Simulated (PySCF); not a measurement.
**C₃H₇N₃Si (SMILES Cn1cnnc1[SiH3]): density, localisation and related maps**

```json
{"atom": "C", "x (Å)": "-0.6823", "y (Å)": "-1.4675", "z (Å)": "0.1476"}
{"atom": "N", "x (Å)": "-0.7397", "y (Å)": "0.0002", "z (Å)": "0.0626"}
{"atom": "C", "x (Å)": "-1.8580", "y (Å)": "0.7338", "z (Å)": "-0.1154"}
{"atom": "N", "x (Å)": "-1.5300", "y (Å)": "1.9867", "z (Å)": "-0.1713"}
{"atom": "N", "x (Å)": "-0.2196", "y (Å)": "2.0992", "z (Å)": "-0.2133"}
{"atom": "C", "x (Å)": "0.2824", "y (Å)": "0.8958", "z (Å)": "0.0303"}
{"atom": "Si", "x (Å)": "2.1243", "y (Å)": "0.3152", "z (Å)": "-0.0616"}
{"atom": "H", "x (Å)": "-0.3712", "y (Å)": "-1.8964", "z (Å)": "1.1926"}
{"atom": "H", "x (Å)": "-1.7386", "y (Å)": "-1.8688", "z (Å)": "-0.0138"}
{"atom": "H", "x (Å)": "0.0219", "y (Å)": "-1.7286", "z (Å)": "-0.7049"}
{"atom": "H", "x (Å)": "-2.8138", "y (Å)": "0.2738", "z (Å)": "-0.1886"}
{"atom": "H", "x (Å)": "2.8297", "y (Å)": "1.5462", "z (Å)": "-0.0479"}
{"atom": "H", "x (Å)": "2.3547", "y (Å)": "-0.7113", "z (Å)": "1.0327"}
{"atom": "H", "x (Å)": "2.3101", "y (Å)": "-0.5953", "z (Å)": "-1.2047"}
```

Geometry: GFN2-xTB, normal-mode sample at 300 K.

Method: CAM-B3LYP/def2-SVPD, SCF density, gas phase in PySCF.

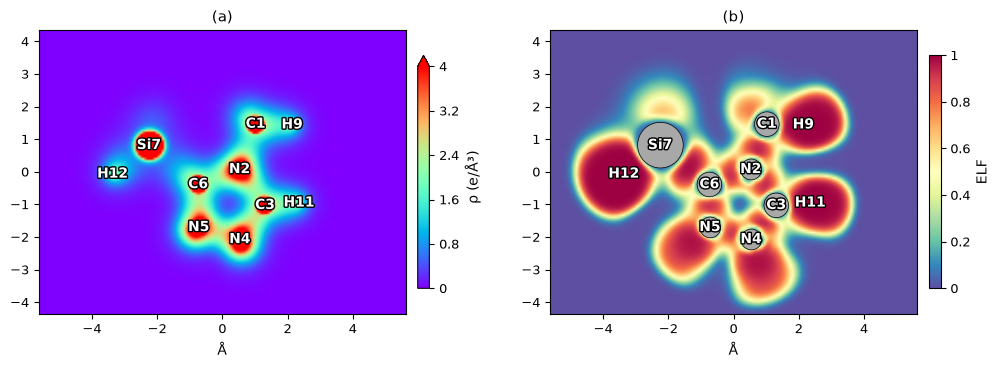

Figure 1. (a) electron density; (b) ELF on the plane of atoms C1, N2 and C6. Grey discs cover the atomic cores in the ELF map.

Interpret the plot.

Answer. The plane passes through C, N, Si and H nuclei.
C–N (1.30 Å): ρ is about 2.7 e/Å³ halfway; the ELF peaks at about 0.90 between the atoms (localised, covalent bonding).
N–N (1.32 Å): the density is about 2.7 e/Å³ at the midpoint; the ELF peaks at about 0.90 between the atoms, as expected for a covalent bond.
C–Si (1.93 Å): the density is about 0.88 e/Å³ at the midpoint; the ELF peaks at about 1 between the atoms (a shared electron pair).
C–H (1.06 Å): ρ is about 2.1 e/Å³ halfway; the ELF climbs to about 1 towards the hydrogen, as it does in any bond to H (a covalent bond by its length).
C–N (1.35 Å): ρ is about 2.4 e/Å³ halfway; the ELF peaks at about 0.90 between the atoms: a covalent bond.
The ELF also peaks beside N4 and N5, away from the bonds: lone-pair regions.

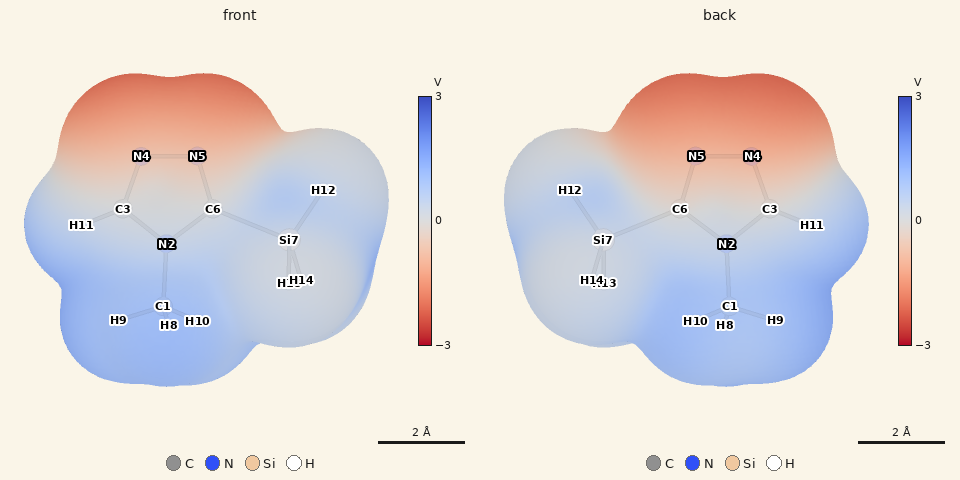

Figure 2. The molecular electrostatic potential painted on the density surface at 0.001 e/bohr³, seen from the front and from behind; the colour scale runs from red (negative) to blue (positive).

Where is the surface potential most negative and most positive?

Answer. The most negative region (about −2.1 V) lies over N4 and N5, the most positive (about +1.4 V) over H9 and H11.

What dipole moment does the calculation give?

Answer. Its dipole moment is 5.82 D.

Cost: the TDDFT CAM-B3LYP/def2-SVPD run behind this (14 atoms in its input) took 30 s of wall time on one thread of Arm Neoverse V2, with a peak memory of 0.94 GiB. The host was shared with other jobs.
